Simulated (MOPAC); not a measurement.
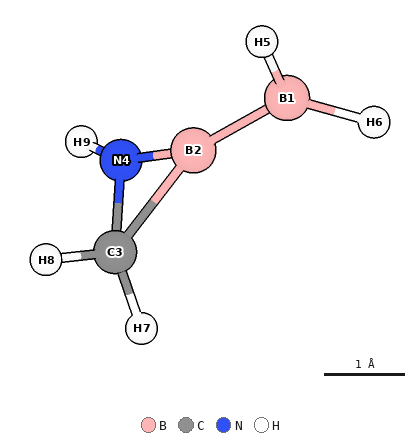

Fig. 1: The structure as given in the input (ball-and-stick view, seen at a tilt; atoms are numbered from 1 in the order of the input).

# Run report: CH5B2N, frequency calculation (part 1 of 2)

- system: CH5B2N, SMILES BB1CN1
- method: PM6-D3, closed shell, dispersion D3 (MOPAC 23.2.5)

The geometry was optimised with PM6-D3.

### Log
```
MOPAC v23.2.5
PM6-D3 CALCULATION RESULTS

 *  PM6-D3     - CORRECT DISPERSION USING D3 METHOD
 *  FORCE      - FORCE CALCULATION SPECIFIED
 *  THREADS=1  - MULTI-THREADING NOT USED
 *  AUX        - OUTPUT AUXILIARY INFORMATION
 *  THERMO     - THERMODYNAMIC QUANTITIES TO BE CALCULATED
PM6-D3 FORCE THERMO(298,398,100) AUX(PRECISION=6) T=10M THREADS=1

   ATOM   CHEMICAL          X               Y               Z
  NUMBER   SYMBOL      (ANGSTROMS)     (ANGSTROMS)     (ANGSTROMS)

     1       B         -0.72887300  *   1.31374900  *  -1.00700400  *
     2       B         -0.14030500  *   0.26202200  *   0.05141900  *
     3       C          0.56520300  *  -1.19637800  *   0.18951400  *
     4       N          0.20133000  *  -0.24384100  *   1.26456600  *
     5       H          0.03088300  *   2.09888500  *  -1.45348800  *
     6       H         -1.86791000  *   1.19744200  *  -1.29336100  *
     7       H          0.00147300  *  -2.12173900  *   0.11119800  *
     8       H          1.61909600  *  -1.35168600  *  -0.02371000  *
     9       H          0.29969200  *  -0.27875700  *   2.23943200  *

          CARTESIAN COORDINATES

    NO.       ATOM           X           Y           Z

     1         B         -0.7289      1.3137     -1.0070
     2         B         -0.1403      0.2620      0.0514
     3         C          0.5652     -1.1964      0.1895
     4         N          0.2013     -0.2438      1.2646
     5         H          0.0309      2.0989     -1.4535
     6         H         -1.8679      1.1974     -1.2934
     7         H          0.0015     -2.1217      0.1112
     8         H          1.6191     -1.3517     -0.0237
     9         H          0.2997     -0.2788      2.2394

           Empirical Formula: C H5 N B2  =     9 atoms

      MOLECULAR POINT GROUP   :   Cs

      RHF CALCULATION, NO. OF DOUBLY OCCUPIED LEVELS = 10

          HEAT OF FORMATION =      56.439736 KCALS/MOLE

          CARTESIAN COORDINATE DERIVATIVES

   NUMBER  ATOM         X            Y            Z

     1       B     -0.004484    -0.010346    -0.015922
     2       B     -0.010927    -0.011638     0.000255
     3       C      0.016732     0.022950    -0.009945
     4       N      0.006199    -0.001640    -0.002951
     5       H     -0.008499     0.009411     0.010088
     6       H      0.004193    -0.000770     0.009734
     7       H      0.002961    -0.005542     0.020513
     8       H     -0.004656     0.000038    -0.007808
     9       H     -0.001519    -0.002464    -0.003964

 DIPOLE           X         Y         Z       TOTAL
 POINT-CHG.    -1.514    -0.405     0.001     1.567
 HYBRID         1.800    -0.409     0.001     1.846
 SUM            0.286    -0.814     0.001     0.863

          GRADIENT NORM =   0.05033

          MOLECULAR WEIGHT =   52.68

          ROTATIONAL CONSTANTS IN CM(-1)

          A =    0.72686286   B =    0.19133433   C =    0.16277217

           PRINCIPAL MOMENTS OF INERTIA IN UNITS OF 10**(-40)*GRAM-CM**2

          A =       38.5117   B =      146.3028   C =      171.9750

          ORIENTATION OF MOLECULE IN FORCE CALCULATION

    NO.       ATOM         X         Y         Z

     1          B      -1.9262   -0.1186   -0.0000
     2          B      -0.3222   -0.1186   -0.0000
     3          C       0.9841    0.8496   -0.0000
     4          N       0.9354   -0.6313   -0.0000
     5          H      -2.4568   -0.0954    1.0540
     6          H      -2.4568   -0.0983   -1.0540
     7          H       1.3323    1.3517   -0.8982
     8          H       1.3319    1.3517    0.8984
     9          H       1.6376   -1.3155    0.0005

    FIRST DERIVATIVES WILL BE USED IN THE CALCULATION OF SECOND DERIVATIVES

          ESTIMATED TIME TO COMPLETE CALCULATION =        0.42 SECONDS

    FOR POINT-GROUP Cs   THERE ARE   2 UNIQUE SYMMETRY FUNCTIONS.

 STEP:   1 TIME =     0.00 SECS, INTEGRAL =      0.00 TIME LEFT:    599.99
 STEP:   2 TIME =     0.00 SECS, INTEGRAL =      0.00 TIME LEFT:    599.99
 STEP:   3 TIME =     0.00 SECS, INTEGRAL =      0.00 TIME LEFT:    599.99
 STEP:   4 TIME =     0.00 SECS, INTEGRAL =      0.00 TIME LEFT:    599.99
 STEP:   5 TIME =     0.01 SECS, INTEGRAL =      0.01 TIME LEFT:    599.98
 STEP:   6 TIME =     0.00 SECS, INTEGRAL =      0.01 TIME LEFT:    599.98
 STEP:   7 TIME =     0.00 SECS, INTEGRAL =      0.01 TIME LEFT:    599.98
 STEP:   8 TIME =     0.00 SECS, INTEGRAL =      0.01 TIME LEFT:    599.98
 STEP:   9 TIME =     0.00 SECS, INTEGRAL =      0.01 TIME LEFT:    599.98
 STEP:  10 TIME =     0.01 SECS, INTEGRAL =      0.02 TIME LEFT:    599.98
 STEP:  11 TIME =     0.00 SECS, INTEGRAL =      0.02 TIME LEFT:    599.98
 STEP:  12 TIME =     0.00 SECS, INTEGRAL =      0.02 TIME LEFT:    599.98
 STEP:  13 TIME =     0.00 SECS, INTEGRAL =      0.02 TIME LEFT:    599.98
 STEP:  14 TIME =     0.00 SECS, INTEGRAL =      0.02 TIME LEFT:    599.98
 STEP:  15 TIME =     0.00 SECS, INTEGRAL =      0.02 TIME LEFT:    599.98
 STEP:  16                       INTEGRAL =      0.02 TIME LEFT:    599.98
 STEP:  17                       INTEGRAL =      0.02 TIME LEFT:    599.98
 STEP:  18                       INTEGRAL =      0.02 TIME LEFT:    599.98
 STEP:  19 TIME =     0.01 SECS, INTEGRAL =      0.02 TIME LEFT:    599.97
 STEP:  20 TIME =     0.00 SECS, INTEGRAL =      0.02 TIME LEFT:    599.97
 STEP:  21 TIME =     0.00 SECS, INTEGRAL =      0.02 TIME LEFT:    599.97
 STEP:  22                       INTEGRAL =      0.02 TIME LEFT:    599.97
 STEP:  23                       INTEGRAL =      0.02 TIME LEFT:    599.97
 STEP:  24                       INTEGRAL =      0.02 TIME LEFT:    599.97
 STEP:  25 TIME =     0.00 SECS, INTEGRAL =      0.02 TIME LEFT:    599.97
 STEP:  26 TIME =     0.00 SECS, INTEGRAL =      0.02 TIME LEFT:    599.97
 STEP:  27 TIME =     0.01 SECS, INTEGRAL =      0.03 TIME LEFT:    599.96

(To convert to Hartree/Bohr^2, multiply by (10^(-21) x N x a0^2)/(4.184 x 627.51) =  0.0642)

           FORCE MATRIX IN MILLIDYNES/ANGSTROM

                  B  1       B  2       C  3       N  4       H  5       H  6
 ------------------------------------------------------------------------------
     B    1   9.802914
     B    2   3.506614  12.976408
     C    3   0.167629   3.544215  11.302678
     N    4   0.299836   7.531806   4.781635  14.167359
     H    5   4.455185   0.303965   0.039862   0.046448   4.616598
     H    6   4.455765   0.302966   0.040141   0.045738   0.275482   4.616598
     H    7   0.032102   0.337455   3.498657   0.627453   0.005801   0.005102
     H    8   0.032195   0.337396   3.498446   0.626820   0.005172   0.005820
     H    9   0.062249   0.227349   0.359853   4.185667   0.019752   0.019758

                  H  7       H  8       H  9
 ------------------------------------------
     H    7   4.241732
     H    8   0.442926   4.241732
     H    9   0.063463   0.063450   4.525254

          HEAT OF FORMATION =      56.439736 KCALS/MOLE

          ZERO POINT ENERGY      39.116 KCAL/MOL

           NORMAL COORDINATE ANALYSIS (Total motion = 1 Angstrom)

   Root No.       1         2         3         4         5         6         7         8

                 1 A"      1 A'      2 A"      3 A"      4 A"      2 A'      5 A"      3 A'

                 161.7     194.9     247.1     331.9     662.9     678.5     759.0     884.0

           1    0.0000   -0.0157   -0.0000    0.0000   -0.0000    0.1337   -0.0000   -0.0425
           2    0.0000   -0.0700    0.0000   -0.0000    0.0000    0.0056    0.0000    0.0387
           3   -0.0004   -0.0000   -0.0247    0.0058    0.0463   -0.0000   -0.0442    0.0000
           4    0.0000   -0.0096    0.0000    0.0000   -0.0000    0.0198    0.0000    0.0430
           5   -0.0000    0.1112   -0.0000   -0.0000    0.0000    0.0642   -0.0000    0.0763
           6    0.0250    0.0000    0.1250    0.0054   -0.0177    0.0000    0.0744    0.0000
           7   -0.0000    0.0744    0.0000   -0.0000    0.0000   -0.0846   -0.0000   -0.0422
           8   -0.0000   -0.0028   -0.0000    0.0000   -0.0000    0.0066    0.0000   -0.0177
           9    0.0252   -0.0000   -0.0207   -0.0081   -0.0200   -0.0000   -0.0232    0.0000
          10   -0.0000   -0.0503   -0.0000   -0.0000   -0.0000   -0.0501    0.0000    0.0587
          11    0.0000    0.0026    0.0000    0.0000   -0.0000   -0.0494    0.0000   -0.0580
          12   -0.0595   -0.0000   -0.0278   -0.0341   -0.0038   -0.0000   -0.0108   -0.0000
          13   -0.0147   -0.0227   -0.1928    0.0104   -0.1901    0.1658    0.1718   -0.1598
          14    0.2904   -0.1629   -0.0685   -0.2016    0.0101   -0.0400   -0.0004   -0.1317
          15   -0.0143   -0.0013   -0.1225    0.0159   -0.0534    0.0156    0.0461   -0.0533
          16    0.0147   -0.0227    0.1928   -0.0104    0.1901    0.1658   -0.1718   -0.1598
          17   -0.2904   -0.1629    0.0686    0.2016   -0.0100   -0.0400    0.0003   -0.1318
          18   -0.0144    0.0012   -0.1224    0.0160   -0.0534   -0.0156    0.0461    0.0532
          19   -0.0006    0.1177   -0.1102    0.0501    0.2263   -0.0980    0.1981   -0.0738
          20    0.0250   -0.0323    0.0021   -0.0269   -0.0136    0.0048   -0.0254    0.0087
          21    0.0382   -0.0003   -0.0633   -0.0052    0.0679   -0.0065    0.0464    0.0002
          22    0.0006    0.1177    0.1103   -0.0501   -0.2262   -0.0980   -0.1981   -0.0738
          23   -0.0250   -0.0323   -0.0021    0.0270    0.0136    0.0048    0.0254    0.0087
          24    0.0382    0.0002   -0.0633   -0.0052    0.0679    0.0065    0.0464   -0.0001
          25    0.0000   -0.1056   -0.0000    0.0000   -0.0000   -0.0780    0.0000    0.1474
          26   -0.0001   -0.0546    0.0000   -0.0001   -0.0000   -0.0696    0.0000    0.0293
          27    0.2164   -0.0000   -0.0705    0.4274   -0.0435   -0.0000   -0.0815    0.0000

   Root No.       9        10        11        12        13        14        15        16

                 4 A'      6 A"      5 A'      6 A'      7 A'      8 A'      9 A'     10 A'

                 956.9    1019.0    1023.9    1035.9    1084.3    1186.7    1330.6    1696.2

           1    0.0028    0.0000   -0.0495    0.0134    0.0637   -0.0334    0.0063   -0.0673
           2   -0.0938   -0.0000   -0.0106    0.0047    0.0054    0.0039   -0.0004   -0.0020
           3   -0.0000    0.0024   -0.0000   -0.0000   -0.0000    0.0000    0.0000    0.0000
           4    0.0197    0.0000   -0.0158    0.0021   -0.0312    0.0513   -0.0118    0.2907
           5    0.0550    0.0000    0.0379   -0.0122   -0.0035   -0.0465    0.0011   -0.0272
           6    0.0000   -0.0078    0.0000   -0.0000   -0.0000   -0.0000    0.0000   -0.0000
           7   -0.0122    0.0000   -0.0017   -0.0539    0.0332    0.0666   -0.0140   -0.0462
           8    0.0062   -0.0000   -0.0373    0.0323   -0.0481    0.1249   -0.0494   -0.0917
           9    0.0000    0.0715   -0.0000    0.0000    0.0000    0.0000   -0.0000   -0.0000
          10    0.0063    0.0000    0.0078   -0.0130   -0.0405   -0.0756   -0.0017   -0.1165
          11   -0.0273    0.0000   -0.0048   -0.0120    0.0226   -0.1039   -0.0068    0.0945
          12   -0.0000   -0.0294    0.0000   -0.0000   -0.0000   -0.0000   -0.0000    0.0000
          13   -0.1053   -0.0076    0.2277   -0.0255   -0.1140    0.0206    0.0014   -0.0196
          14    0.3547    0.0030    0.0386   -0.0172   -0.0196   -0.0172    0.0011    0.0071
          15   -0.0622   -0.0018    0.1371   -0.0191   -0.0893    0.0283   -0.0028    0.0298
          16   -0.1053    0.0076    0.2277   -0.0255   -0.1140    0.0206    0.0014   -0.0196
          17    0.3547   -0.0030    0.0387   -0.0172   -0.0196   -0.0172    0.0011    0.0072
          18    0.0624   -0.0018   -0.1371    0.0191    0.0893   -0.0283    0.0028   -0.0297
          19   -0.0064    0.0389   -0.0196    0.2876   -0.0811   -0.0688    0.1257   -0.0218
          20    0.0030   -0.3670   -0.0205   -0.1207    0.0024    0.1548    0.3428   -0.0362
          21   -0.0012   -0.1548    0.0008    0.0389   -0.0131   -0.0073    0.2667    0.0335
          22   -0.0064   -0.0389   -0.0196    0.2876   -0.0811   -0.0688    0.1257   -0.0218
          23    0.0029    0.3671   -0.0205   -0.1207    0.0023    0.1548    0.3429   -0.0362
          24    0.0012   -0.1546   -0.0008   -0.0390    0.0131    0.0074   -0.2665   -0.0335
          25    0.0407   -0.0000    0.1960    0.1334    0.2080    0.1595   -0.0050   -0.1429
          26    0.0071    0.0000    0.1826    0.1378    0.2731    0.1366   -0.0115    0.1503
          27   -0.0000   -0.0716    0.0001    0.0000    0.0000    0.0001   -0.0000    0.0000

   Root No.      17        18        19        20        21

                 7 A"     11 A'     12 A'     13 A'      8 A"

                2697.5    2759.0    2843.3    2846.2    2962.5

           1    0.0000   -0.0002   -0.0373   -0.0063   -0.0000
           2   -0.0000    0.0003    0.0014    0.0002    0.0000
           3   -0.0001   -0.0000    0.0000   -0.0000   -0.0756
           4    0.0000    0.0005    0.0004    0.0094   -0.0000
           5   -0.0000   -0.0022    0.0002   -0.0010    0.0000
           6   -0.0014   -0.0000   -0.0000   -0.0000   -0.0006
           7   -0.0000   -0.0208   -0.0000   -0.0017    0.0000
           8    0.0000   -0.0317   -0.0001   -0.0011   -0.0000
           9   -0.0585   -0.0000    0.0000   -0.0000   -0.0000
          10    0.0000   -0.0032    0.0042   -0.0436   -0.0000
          11    0.0000   -0.0022   -0.0040    0.0414   -0.0000
          12   -0.0020    0.0000   -0.0000    0.0000   -0.0001
          13    0.0004   -0.0006    0.1945    0.0303   -0.2129
          14   -0.0004   -0.0007   -0.0080   -0.0012    0.0090
          15   -0.0002    0.0026   -0.3920   -0.0597    0.4092
          16   -0.0004   -0.0006    0.1945    0.0304    0.2129
          17    0.0004   -0.0008   -0.0081   -0.0012   -0.0092
          18   -0.0002   -0.0027    0.3920    0.0597    0.4091
          19   -0.1569    0.1391    0.0010   -0.0043   -0.0001
          20   -0.2396    0.2190    0.0018   -0.0069   -0.0001
          21    0.3706   -0.3889   -0.0029    0.0103    0.0002
          22    0.1569    0.1391    0.0010   -0.0043    0.0002
          23    0.2394    0.2188    0.0017   -0.0069    0.0000
          24    0.3707    0.3889    0.0030   -0.0104    0.0002
          25    0.0000    0.0132   -0.0526    0.5403   -0.0000
          26    0.0000   -0.0072    0.0518   -0.5370   -0.0000
          27   -0.0000    0.0000   -0.0001   -0.0001   -0.0005

           MASS-WEIGHTED COORDINATE ANALYSIS (NORMAL COORDINATES)

   Root No.       1         2         3         4         5         6         7         8

                 1 A"      1 A'      2 A"      3 A"      4 A"      2 A'      5 A"      3 A'

                 161.7     194.9     247.1     331.9     662.9     678.5     759.0     884.0

           1    0.0000   -0.0826   -0.0000    0.0000   -0.0000    0.6295   -0.0000   -0.2310
           2    0.0000   -0.3679    0.0001   -0.0000    0.0000    0.0262    0.0000    0.2104
           3   -0.0027   -0.0000   -0.1386    0.0354    0.3206   -0.0000   -0.2940    0.0000
           4    0.0000   -0.0505    0.0000    0.0000   -0.0000    0.0932    0.0000    0.2339
           5   -0.0000    0.5845   -0.0002   -0.0000    0.0000    0.3021   -0.0001    0.4153
           6    0.1539    0.0002    0.7010    0.0331   -0.1225    0.0001    0.4950    0.0001
           7   -0.0000    0.4121    0.0000   -0.0000    0.0000   -0.4196   -0.0000   -0.2418
           8   -0.0000   -0.0154   -0.0000    0.0000   -0.0000    0.0327    0.0001   -0.1013
           9    0.1629   -0.0000   -0.1226   -0.0518   -0.1463   -0.0000   -0.1630    0.0000
          10   -0.0000   -0.3010   -0.0000   -0.0000   -0.0000   -0.2685    0.0000    0.3637
          11    0.0001    0.0156    0.0000    0.0001   -0.0000   -0.2647    0.0001   -0.3592
          12   -0.4166   -0.0000   -0.1774   -0.2362   -0.0303   -0.0000   -0.0820   -0.0001
          13   -0.0277   -0.0365   -0.3301    0.0193   -0.4023    0.2383    0.3489   -0.2654
          14    0.5449   -0.2616   -0.1173   -0.3752    0.0213   -0.0575   -0.0007   -0.2188
          15   -0.0268   -0.0021   -0.2097    0.0296   -0.1130    0.0224    0.0936   -0.0885
          16    0.0277   -0.0365    0.3301   -0.0193    0.4023    0.2383   -0.3489   -0.2654
          17   -0.5449   -0.2616    0.1175    0.3752   -0.0212   -0.0575    0.0006   -0.2188
          18   -0.0270    0.0020   -0.2097    0.0297   -0.1131   -0.0225    0.0936    0.0884
          19   -0.0012    0.1889   -0.1888    0.0932    0.4787   -0.1409    0.4024   -0.1226
          20    0.0469   -0.0519    0.0037   -0.0501   -0.0288    0.0069   -0.0516    0.0145
          21    0.0716   -0.0004   -0.1085   -0.0097    0.1437   -0.0094    0.0942    0.0003
          22    0.0012    0.1889    0.1888   -0.0932   -0.4787   -0.1409   -0.4024   -0.1226
          23   -0.0470   -0.0519   -0.0037    0.0502    0.0287    0.0069    0.0516    0.0145
          24    0.0716    0.0004   -0.1085   -0.0097    0.1437    0.0094    0.0942   -0.0002
          25    0.0000   -0.1696   -0.0000    0.0000   -0.0000   -0.1122    0.0000    0.2449
          26   -0.0001   -0.0876    0.0000   -0.0002   -0.0000   -0.1001    0.0001    0.0487
          27    0.4060   -0.0000   -0.1207    0.7953   -0.0920   -0.0000   -0.1655    0.0000

   Root No.       9        10        11        12        13        14        15        16

                 4 A'      6 A"      5 A'      6 A'      7 A'      8 A'      9 A'     10 A'

                 956.9    1019.0    1023.9    1035.9    1084.3    1186.7    1330.6    1696.2
```

The MOPAC run behind this (9 atoms in its input) took 0.06 s on one thread of Intel Xeon 6975P-C (Granite Rapids). The command was `mopac ch5b2n.mop`. The host was shared with other jobs, which can slow a run.
